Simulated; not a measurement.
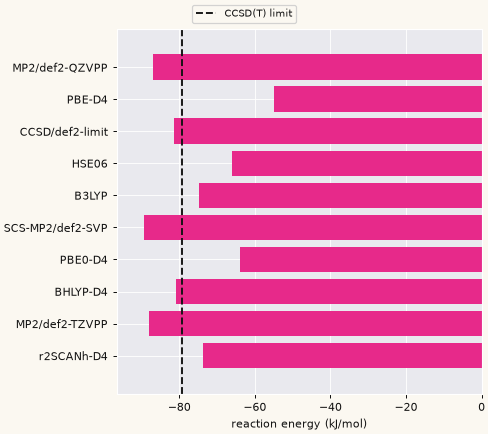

Electronic reaction energy of Si₂H₄OCl₂ (O[SiH2][SiH](Cl)Cl) + AlNH₄ ([NH2][AlH2]) → AlSiNH₆O (O[SiH2][NH][AlH2]) + SiH₂Cl₂ (Cl[SiH2]Cl) (SMILES in brackets) at several levels (functionals in def2-TZVPP unless a basis is named), isolated molecules at PBE0-D4 triple-zeta geometries, minima by their frequencies, no zero-point or thermal terms. The line is frozen-core CCSD(T) at the basis limit (MP2 extrapolated from triple and quadruple zeta, plus CCSD(T) less MP2 in a smaller set). No dispersion term is added to HSE06 and B3LYP. The distance of MP2/def2-QZVPP, SCS-MP2/def2-SVP and MP2/def2-TZVPP to the limit includes basis error.

What do zero-point energy and temperature add?

Zero-point change −2.8 kJ/mol; at 298.15 K and 1 bar the CCSD(T) limit plus thermal terms gives an enthalpy of reaction of −84.3 and a free energy of −82.5 kJ/mol (harmonic PBE0-D4 modes, ideal gas).

Which level comes closest to the line (CCSD(T) limit), and which misses most?

Closest BHLYP-D4 (−80.8 kJ/mol), against −79.3 kJ/mol; farthest PBE-D4 (−55.1 kJ/mol).

Caveats: one conformer of each flexible molecule.
